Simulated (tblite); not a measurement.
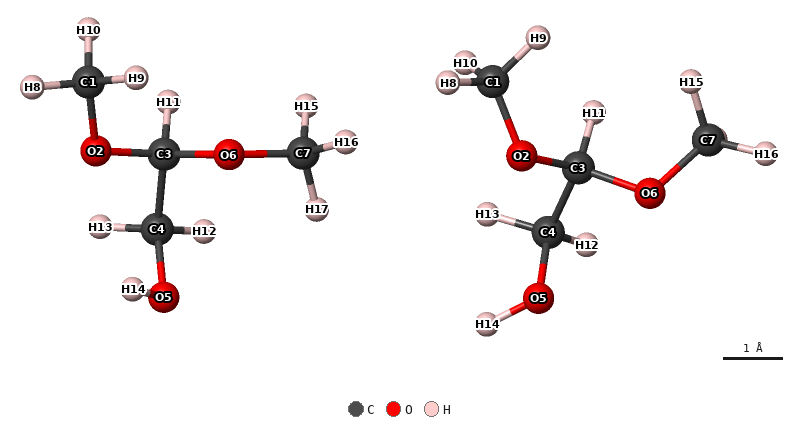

Two geometries of C$_{4}$H$_{10}$O$_{3}$, drawn at one scale. One is the start of a relaxation, the other its converged end. The picture is a ball-and-stick view, seen at a tilt.

Theory: GFN2-xTB geometry optimisation, gas phase in tblite 0.8.0. 

Question: Which geometry has the lower energy?

Answer: The left one is the relaxed one. Over 183 geometry steps the energy falls by 100.1 kJ/mol. The largest move after the best rigid fit is that of H15, 1.33 Å. Largest moves by element: H 1.33 Å, O 0.77 Å, C 0.41 Å. Near-neighbour distances that change, for instance: C1–O2 1.361 → 1.414 Å, O5–H14 1.007 → 0.965 Å, C1–H8 1.124 → 1.087 Å, C3–C4 1.511 → 1.540 Å. Bond angles that change, for instance: C3–O6–C7 107.6° → 115.2°, C3–C4–O5 104.4° → 111.7°, H12–C4–H13 115.9° → 109.0°. Groups turn about C4–O5 by about 95°, O2–C3 by about 55°, C3–O6 by about 55°. The run took 3.1 s on 1 thread of Intel(R) Xeon(R) Platinum 8259CL CPU @ 2.50GHz, with other jobs on the host.
